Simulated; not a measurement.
# Density-of-states calculation, with input and output: Ti$_{14}$FeCu$_{5}$ (part 1 of 2)

Ti$_{14}$FeCu$_{5}$ (P1, 20 atoms in the cell), computed with DFT PBE, scalar-relativistic, plane waves, PAW, no spin polarisation.

The structure was built on a prototype by a generator; it need not be a known phase. It belongs to a series of runs on one base structure; here: elements placed on the fcc lattice with unlike neighbours, relaxed. Figures and captions count atoms from 1; the log counts them from 0 in places.

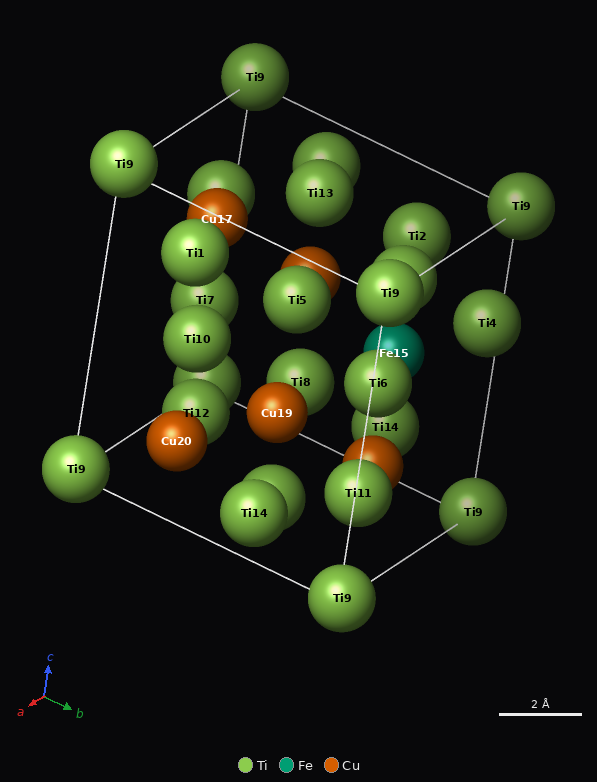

*The structure as given in the input (spheres-only view of the cell of the calculation, seen slightly off an axis; atoms are numbered from 1 in the order of the input). An atom can appear more than once, as a periodic image.*

Input
```yaml
crystal:
  lattice:
    - [-5.575363, 4.160336, 2.023845]
    - [5.58863, 4.161105, -1.985582]
    - [-1.854123, -4.192735, -5.993744]
  atoms:
    - { symbol: Ti, position: [0.0325575603, 0.3214600969, 0.8697490664] }
    - { symbol: Ti, position: [0.1088947264, 0.7074902209, 0.8239598025] }
    - { symbol: Ti, position: [0.5196068687, 0.8519375558, 0.8622192669] }
    - { symbol: Ti, position: [0.1587065737, 0.0213305359, 0.6863026723] }
    - { symbol: Ti, position: [0.6689142983, 0.5539051807, 0.7110926574] }
    - { symbol: Ti, position: [0.6918489297, 0.8924777176, 0.5861944663] }
    - { symbol: Ti, position: [0.3236759843, 0.0896858432, 0.4137599373] }
    - { symbol: Ti, position: [0.3291046375, 0.4711703105, 0.3082568385] }
    - { symbol: Ti, position: [0.9848970754, 0.0042704383, 0.0128893354] }
    - { symbol: Ti, position: [0.7739524227, 0.2697560886, 0.4925404938] }
    - { symbol: Ti, position: [0.8491257395, 0.9483467971, 0.2952118172] }
    - { symbol: Ti, position: [0.4376303807, 0.167527883, 0.1117522166] }
    - { symbol: Ti, position: [0.4907093554, 0.5010591978, 0.98736956] }
    - { symbol: Ti, position: [0.9748604175, 0.6466036762, 0.1375818778] }
    - { symbol: Fe, position: [0.249307668, 0.7486658348, 0.5005839403] }
    - { symbol: Cu, position: [0.2023599626, 0.3955362132, 0.5858465384] }
    - { symbol: Cu, position: [0.61809086, 0.2097677537, 0.8165368949] }
    - { symbol: Cu, position: [0.403290767, 0.800779431, 0.1952703559] }
    - { symbol: Cu, position: [0.8007835374, 0.6007908557, 0.3983924106] }
    - { symbol: Cu, position: [0.8827389788, 0.2998265182, 0.2013741073] }
basis:
  ecutwfc: 420
kpoints:
  mp_grid: { grid: [4, 5, 5] }
hamiltonian:
  xc: pbe
scf:
  occupations: { method: gaussian, width: 0.1 }
  n_extra_bands: 10
output:
  forces: true
  stress: true
  eigenvalues: true
  populations: true
  dos:
    method: { smearing: { sigma: 0.1, scheme: gaussian } }
    projected: true
    de: 0.02
```

Run on 4 threads of Intel Xeon (Sapphire Rapids), 16 GiB of memory available, shared host.

Command:
```bash
dft run input.yaml --threads 4 --pin off --max-ram 9216MiB --backend cpu --events-out ev --progress --plain --runs-dir out
```

Log
```
scf.n_extra_bands = 10 over 140 filled bands (N_el = 279.0): the run solves 150 bands
Engine: dft, x86_64-unknown-linux-gnu
Pseudopotentials: kind: paw
Pseudopotential: Ti, paw, valence charge 12, recommended cutoff 420 eV (normal), Ti.paw
Pseudopotential: Fe, paw, valence charge 16, recommended cutoff 420 eV (normal), Fe.paw
Pseudopotential: Cu, paw, valence charge 19, recommended cutoff 420 eV (normal), Cu.paw
Functional definition: PBE
  parameter kappa = 0.804
  parameter beta = 0.06672455060314922
  exchange = pbe_x(kappa = kappa, mu = beta*pi^2/3)
  correlation = pbe_c(beta = beta)
Crystal: 20 atoms, lattice volume = 308.335 Å³
Basis set: ecut = 420 eV, 6011 PW (Γ), exchange–correlation on 100×100×108 points (8 copies of the dense FFT grid, shifted against one another)
Bands: 150, of which v1, the nominal top of the filled ones, is band 140 counted from 1 (139 counted from 0)
Symmetry: 1 space group operations
Space group: P1 (ITA 1), of the structure as read, at distance tolerance 6.8e-5 Å
k-points: 51 of 100 (time reversal used)
Non-local potential: Ti, projectors of the file, l = 0: 3, l = 1: 2, l = 2: 3, l = 3: 1
Non-local potential: Fe, projectors of the file, l = 0: 3, l = 1: 2, l = 2: 3, l = 3: 1
Non-local potential: Cu, projectors of the file, l = 0: 3, l = 1: 2, l = 2: 3, l = 3: 1
PAW form: soft (Blöchl's): semilocal exchange-correlation on the pseudo side does not see the compensation charge
PAW one-centre angular grid: Ti, 590 points (default); XC on 64 Gauss nodes
PAW one-centre angular grid: Fe, 590 points (default); XC on 64 Gauss nodes
PAW one-centre angular grid: Cu, 590 points (default); XC on 64 Gauss nodes
Initial density: superposition of atomic densities (neutral atoms: chi_scale 0, normalization atom), corrected by the library's trained network
Initial wavefunctions: pseudopotential atomic-orbital guess
Functional: x = pbe(κ = 0.804, μ = 0.2195149727645171), c = pbe(β = 0.06672455060314922)
SCF iter   1: F=—  HF=-72601.848307 eV  |F-HF|=—  |Δ(HF+E_count)|=         —  Δρ=8.66e-3  dr2=3.51e-1  ethr=1.77e-3  ⟨swp⟩=5.6  Hψ=25930  notcnv=0
preconditioner: auto → Kerker (q_TF=auto, 2.683 Å⁻¹)  [metal: Δε(μ)=0.005 eV  Ē_g=2.833 eV  σ=0.100 eV  W_gap=0.03  n_scr=90 (ndim 8)  ℏωp=23.1 eV  f_vac=0.000  D(μ)=22.70/eV (n_scr^D=248)]
SCF iter   2: F=—  HF=-72601.840093 eV  |F-HF|=—  |Δ(HF+E_count)|=   8.21e-3  Δρ=3.16e-3  dr2=2.61e-2  ethr=1.26e-4  ⟨swp⟩=1.5  Hψ=9629  notcnv=0
SCF iter   3: F=—  HF=-72601.838381 eV  |F-HF|=—  |Δ(HF+E_count)|=   1.71e-3  Δρ=1.71e-3  dr2=8.80e-3  ethr=9.35e-6  ⟨swp⟩=2.0  Hψ=13250  notcnv=0
SCF iter   4: F=—  HF=-72601.838262 eV  |F-HF|=—  |Δ(HF+E_count)|=   1.19e-4  Δρ=1.31e-3  dr2=3.70e-3  ethr=3.16e-6  ⟨swp⟩=2.0  Hψ=10690  notcnv=0
SCF iter   5: F=—  HF=-72601.837793 eV  |F-HF|=—  |Δ(HF+E_count)|=   4.70e-4  Δρ=3.70e-4  dr2=3.85e-4  ethr=1.33e-6  ⟨swp⟩=2.1  Hψ=14569  notcnv=0
SCF iter   6: F=—  HF=-72601.837738 eV  |F-HF|=—  |Δ(HF+E_count)|=   5.44e-5  Δρ=1.57e-4  dr2=5.96e-5  ethr=1.38e-7  ⟨swp⟩=2.0  Hψ=14103  notcnv=0
SCF iter   7: F=—  HF=-72601.837548 eV  |F-HF|=—  |Δ(HF+E_count)|=   1.90e-4  Δρ=7.46e-5  dr2=1.50e-5  ethr=2.14e-8  ⟨swp⟩=2.1  Hψ=14074  notcnv=0
SCF iter   8: F=—  HF=-72601.837546 eV  |F-HF|=—  |Δ(HF+E_count)|=   1.68e-6  Δρ=3.76e-5  dr2=2.81e-6  ethr=5.37e-9  ⟨swp⟩=2.0  Hψ=14613  notcnv=0
SCF iter   9: F=—  HF=-72601.837546 eV  |F-HF|=—  |Δ(HF+E_count)|=   2.24e-8  Δρ=1.51e-5  dr2=6.96e-7  ethr=1.01e-9  ⟨swp⟩=2.0  Hψ=10059  notcnv=0
SCF iter  10: F=—  HF=-72601.837546 eV  |F-HF|=—  |Δ(HF+E_count)|=   3.80e-8  Δρ=8.02e-6  dr2=2.11e-7  ethr=2.50e-10  ⟨swp⟩=2.0  Hψ=9883  notcnv=0
SCF iter  11: F=-72601.837546 eV  HF=-72601.837546 eV  |F-HF|=1.62e-8  |Δ(HF+E_count)|=   2.09e-8  Δρ=2.25e-6  dr2=1.52e-8  ethr=3.58e-11  ⟨swp⟩=4.6  Hψ=23865  notcnv=0
SCF 1 converged in 11 iterations: F = -72601.837546 eV  dr2 = 1.52e-8
  greatest PAW one-centre occupation: 1.000 electrons in one spin orbital (limit 2), on the Fe atom at site 14 (counted from 0), in its partial waves of l = 0
```

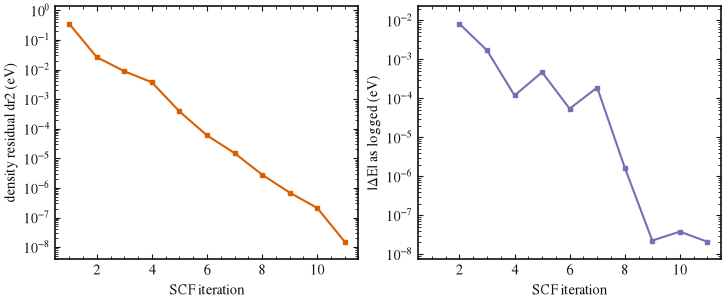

*Convergence of the self-consistent field: density residual dr2 and size of the energy change against the SCF iteration.*

The residual falls at every step.

```
SCF converged after 11 iterations
Free energy (F): -72601.837546 eV
Harris-Foulkes:  -72601.837546 eV  (|F-HF|=1.62e-8)
Internal energy: -72601.723088 eV  (E = F + TS)
E sigma→0 (E₀):  -72601.780317 eV
Entropy (-TS):   -0.114458 eV (-5.723 meV/atom)
Fermi energy:    14.384541 eV
--- Per-component energies (eV) ---
  E_band       = -4348.506928
  E_kinetic    = 5674.954398
  E_local      = -38051.802264  (includes V_loc(G=0)·N_el)
  E_nonlocal   = 2246.084092
  E_hartree    = 16564.979396
  E_xc         = -1936.545994
  E_vxc        = -2445.275567  (∫ρ·V_xc dr)
  E_paw        = -24320.294305  (= ΣΔE_a)
  E_vpaw       = -4902.430076  (= ΣTr[D̂ρ^β])
  E_aug_tail   = 0.003998  (compensation charges beyond the density's cutoff)
  E_ewald      = -32779.102408
  E_smearing   = -0.114458  (= −TS)
  E_closure    = 0.000000  (closes the sum)
  Σ components = -72601.837546   (vs F -72601.837546, Δ=0.00e0)
--- Forces (eV/Å), atoms counted from 1 ---
  atom   1  Ti    -0.01546999     0.04169782     0.00193693
  atom   2  Ti     0.01668821     0.03576908     0.05392110
  atom   3  Ti     0.10258867    -0.06228128     0.10936260
  atom   4  Ti     0.01459688     0.00465872     0.02298073
  atom   5  Ti     0.04464346     0.01886944     0.02371109
  atom   6  Ti    -0.05384572    -0.08243276     0.01839759
  atom   7  Ti     0.05285844    -0.05431515    -0.02206458
  atom   8  Ti    -0.05102946    -0.00391431    -0.06280801
  atom   9  Ti    -0.04907869     0.11530947     0.01632939
  atom  10  Ti     0.03980311     0.06221237     0.01151466
  atom  11  Ti     0.01832526    -0.05913564     0.01695122
  atom  12  Ti    -0.04479173    -0.02761149    -0.03760961
  atom  13  Ti    -0.00927776    -0.00166361    -0.06140351
  atom  14  Ti     0.03969781    -0.04627152    -0.06383780
  atom  15  Fe    -0.04518711     0.06392224    -0.02880031
  atom  16  Cu     0.01264278    -0.00543568     0.01852212
  atom  17  Cu    -0.01102310     0.01564167     0.03725733
  atom  18  Cu    -0.03905531     0.01953321    -0.01829549
  atom  19  Cu    -0.01336816    -0.02487245     0.00005719
  atom  20  Cu    -0.00973479    -0.00965220    -0.03609099
  max |Σ_I F_I| component: 3.16e-5 eV/Å
--- Stress (GPa, compression-positive) ---
       -0.133177      -0.095040       0.031500
       -0.095040       0.126494      -0.087474
        0.031500      -0.087474       0.161864
  P = ⅓ Tr σ = 0.0517 GPa (0.517 kbar)
--- Band table (eV; the first three rows and the last of 51) ---
  k-point 0: bands = ["-98.6987", "-98.6447", "-98.6096", "-98.5742", "-98.5297", "-72.2526", "-56.0715", "-56.0372", "-56.0271", "-56.0213", "-56.0173", "-55.9896", "-55.9703", "-55.9627", "-55.9602", "-55.9295", "-55.9198", "-55.9015", "-55.8780", "-55.8772", "-55.8353", "-42.3292", "-42.3055", "-42.3025", "-42.2765", "-42.2402", "-42.1783", "-42.1482", "-42.1227", "-42.1150", "-42.0959", "-42.0781", "-42.0621", "-42.0470", "-42.0016", "-38.4242", "-38.3611", "-38.2229", "-18.8066", "-18.7694", "-18.7474", "-18.7390", "-18.7332", "-18.7092", "-18.7010", "-18.6868", "-18.6775", "-18.6609", "-18.6423", "-18.6295", "-18.6190", "-18.6038", "-18.5904", "-18.5633", "-18.5509", "-18.5354", "-18.5102", "-18.4933", "-18.4907", "-18.4685", "-18.4483", "-18.4143", "-18.3749", "-18.3699", "-18.3605", "-18.3164", "-18.3014", "-18.2981", "-18.2917", "-18.2712", "-18.2606", "-18.2258", "-18.2111", "-18.1947", "-18.1863", "-18.1601", "-18.1384", "-18.0968", "-18.0598", "-18.0505", "7.3411", "9.9660", "10.1335", "10.2455", "10.4094", "10.4829", "10.5443", "10.6113", "10.6430", "10.7295", "10.7663", "10.7883", "10.8304", "10.8644", "10.8850", "10.8997", "10.9643", "10.9881", "11.0175", "11.0783", "11.1203", "11.1766", "11.2107", "11.2430", "11.2456", "11.3053", "11.4230", "11.5104", "11.5753", "11.6848", "11.8069", "11.8786", "11.9152", "12.0236", "12.1017", "12.1548", "12.2710", "12.3090", "12.4069", "12.7411", "12.8085", "12.9253", "12.9589", "12.9757", "13.0506", "13.3355", "13.3835", "13.4881", "13.5341", "13.6776", "13.7322", "13.7668", "13.8041", "13.8829", "13.9792", "14.0498", "14.1735", "14.2517", "14.3091", "14.3617", "14.4674", "14.4920", "14.5832", "14.6803", "14.7065", "14.8073", "14.9012", "14.9410", "15.0235", "15.1102"]
```

The PBE single point behind this (20 atoms in its input) took 79 s of wall time on 4 threads of Intel Xeon Platinum 8488C (Sapphire Rapids). The machine was shared, and the program was a development build.
